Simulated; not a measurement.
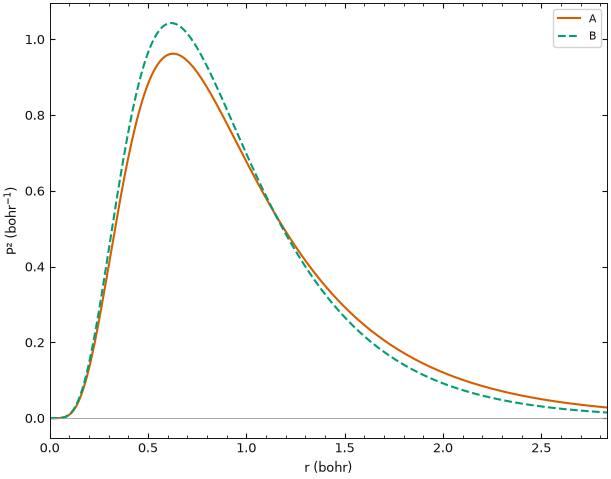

A free Ni atom was computed in two configurations: [Ar] 3d7 4s2 4p1; [Ar] 3d8 4s2. Computed with the in-house radial solver: scalar-relativistic Kohn-Sham, BLYP, spin-unpolarised, spherical densities, point nucleus.

The plot shows P² of the 3d orbital in both runs (large components where relativistic).

Which curve belongs to which run?

A is [Ar] 3d8 4s2 (⟨r⟩ = 1.01 bohr, eigenvalue −8.78 eV); B is [Ar] 3d7 4s2 4p1 (⟨r⟩ = 0.931 bohr, eigenvalue −16.1 eV). The orbital is smaller where the other electrons screen the nucleus less.

Run times: of two timed runs behind this, the shorter needed 0.09 s of wall time and the longer 0.1 s, on one thread (processor not recorded).
